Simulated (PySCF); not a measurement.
Spin–spin coupling calculation of C$_{6}$H$_{6}$P$_{2}$ (charge −2)

- system: C$_{6}$H$_{6}$P$_{2}$, charge −2
- method: KT3/def2-SVP indirect spin-spin coupling, non-relativistic, gas phase (PySCF 2.14.0)

The run did not end well. The geometry comes from this level: GFN2-xTB.

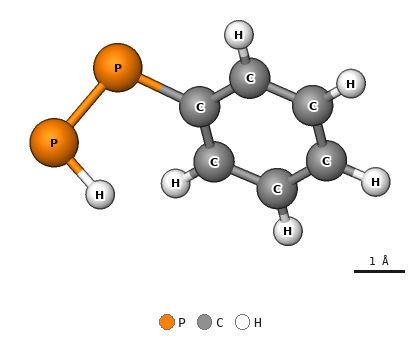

The structure as given in the input (ball-and-stick view, seen at a tilt).

**The input**
```
{"job": {"kind": "j", "xc": "KT3", "basis": "def2-SVP", "scf": {"max_cycle": 1}}, "charge": -2, "multiplicity": 1}
P      3.585288    -0.713426     0.001331
P      1.953935    -1.901272    -0.240942
C      0.531600    -0.759563    -0.114146
C      0.413639     0.373536    -0.914405
C     -0.697257     1.188299    -0.806315
C     -1.699162     0.882688     0.100481
C     -1.593827    -0.250088     0.890697
C     -0.491947    -1.076087     0.775053
H      2.935855     0.518408     0.183406
H      1.193433     0.610913    -1.627150
H     -0.782135     2.063720    -1.433550
H     -2.564083     1.523172     0.186045
H     -2.375920    -0.494455     1.594325
H     -0.410095    -1.966317     1.383004
```

The first line tells a small driver script what to run in PySCF; the rest is the geometry in Å.

Hardware: 1 CPU thread, shared host.

Run as:
```bash
OMP_NUM_THREADS=1 python <driver script> task.json out
```

**Log**
```
final grid: 123336 points
cycle   1  E = -923.1675805124  dE =  1.327e+00  |g| = 7.327e-01  |ddm| = 5.254e+00
SCF not converged, last energy = -923.1675805124
```

**What the run reported**

```csv
quantity,value
outcome,not converged
total energy,−923.167581 hartree
HOMO,−4.51 eV
LUMO,−3.28 eV
wall time,2.8 s
peak memory,0.53 GiB
```

**Diagnosis**

Some settings of this run were drawn to be unusual or wrong. The run did not converge. At least one of its steps failed, so the values that rest on that step are not results.

Hardware: one thread of AMD EPYC 9R14. The machine was shared with other jobs.
